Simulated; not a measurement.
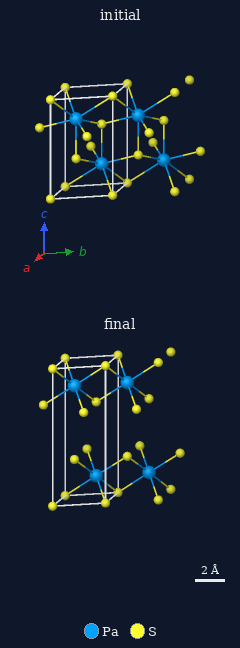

The structure of crystalline Pa2S3 (built on the La2O3 type) (coarse preliminary run) before (top) and after (bottom) a relaxation, at one scale.

The picture is a ball-and-stick view of the cell of the calculation, repeated 1 × 2 × 1 with one cell outlined, seen slightly off an axis.

Method: DFT PBEsol, scalar-relativistic, plane waves, PAW. Settings: plane-wave cutoff 420 eV; k-point mesh 6 × 6 × 4; occupations gaussian; smearing width 0.05 eV; collinear spin; cell relaxed at fixed volume; force threshold 0.04 eV/Å; at most 40 steps.

> Describe what moved and what it gained.

The largest moves relative to the cell, 0.89 Å, are those of Pa atoms. By element the largest moves are Pa 0.89 Å, S 0.45 Å. The drawn cell changes at constant volume: a = b 4.561 → 3.877 Å (−15.0 %), c 7.107 → 9.837 Å (+38.4 %). Some distances before and after: Pa–S 2.845 → 5.282 Å, Pa–S 3.164 → 2.714 Å, Pa–S 2.740 → 2.687 Å. Bonds break: Pa–S (2.84 → 5.28 Å). Among the angles between lasting bonds that change: S–Pa–S 112.7° → 92.3°, Pa–S–Pa 112.7° → 92.3°, S–Pa–S 162.4° → 179.2°. The space group stays P-3m1 (No. 164). The energy falls by 366 meV per atom in 11 accepted moves (13 points after the start). The largest force component goes from 0.55 to 0.02 eV/Å. Pressure: −10.48 GPa at the start and −0.26 GPa at the end. The SCF was repeated twice at an unchanged geometry on a basis and grid sized afresh for the cell, which shifted the energy by 22.4 meV per atom at most. The program noted that the starting moments weren't kept. The run took about 8 core-minutes on a shared host.
